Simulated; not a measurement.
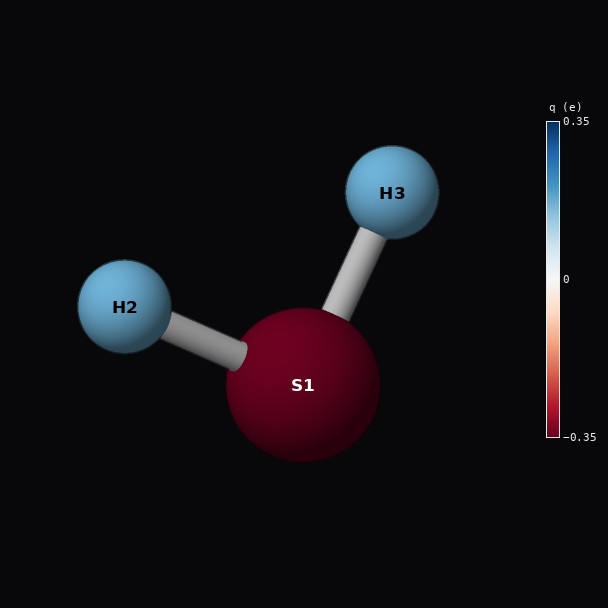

Atoms are coloured by their Mulliken charges. The geometry was computed by an optimisation with PBE0-D4/def2-TZVP. Method: RKS PBE0-D4/def2-TZVP.

List the Mulliken charges.

```
atom  value (e)
  S1      −0.35
  H2       0.17
  H3       0.17
```

Mulliken values depend strongly on the basis set and can even reverse the polarity of a bond.

Run time: the PBE0-D4/def2-TZVP vibrational analysis behind this (3 atoms in its input) took 1.3 s of wall time on 4 threads of Arm Neoverse V2. The host was shared with other jobs. The program was a development build.
